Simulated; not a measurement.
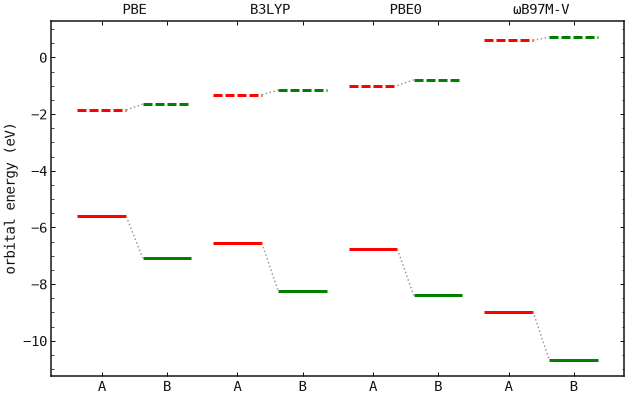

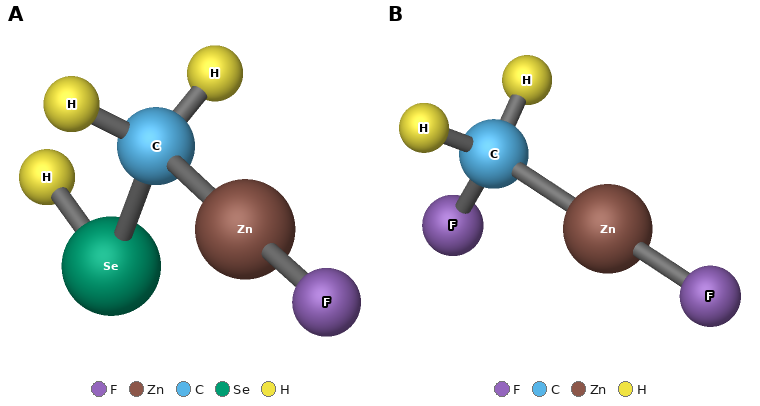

One change: A, CH₃FSeZn (SMILES [F][Zn][CH2][SeH]), becomes B, CH₂F₂Zn (SMILES F[CH2][Zn][F]). SeH on C is replaced by F. HOMO (solid) and LUMO (dashed) computed in def2-TZVPP at PBE0-D4/def2-TZVP geometries, both minima by their frequencies, gas phase. Empty levels above zero depend strongly on the basis.

### What does the change do to HOMO and LUMO?

PBE: the HOMO falls by 1.46 eV, the LUMO rises by 0.20 eV, and the separation goes from 3.76 to 5.42 eV. B3LYP: the HOMO falls by 1.68 eV, the LUMO rises by 0.16 eV, and the separation goes from 5.24 to 7.09 eV. PBE0: the HOMO falls by 1.63 eV, the LUMO rises by 0.20 eV, and the separation goes from 5.78 to 7.61 eV. ωB97M-V: the HOMO falls by 1.71 eV, the LUMO rises by 0.11 eV, and the separation goes from 9.57 to 11.39 eV.

### Do the functionals agree on the effect?

They agree on the direction for both levels; the HOMO shift lies between −1.71 and −1.46 eV and the LUMO shift between 0.11 and 0.20 eV, while the separations themselves differ by up to 6.0 eV between functionals.

Note: one conformer of each flexible molecule.
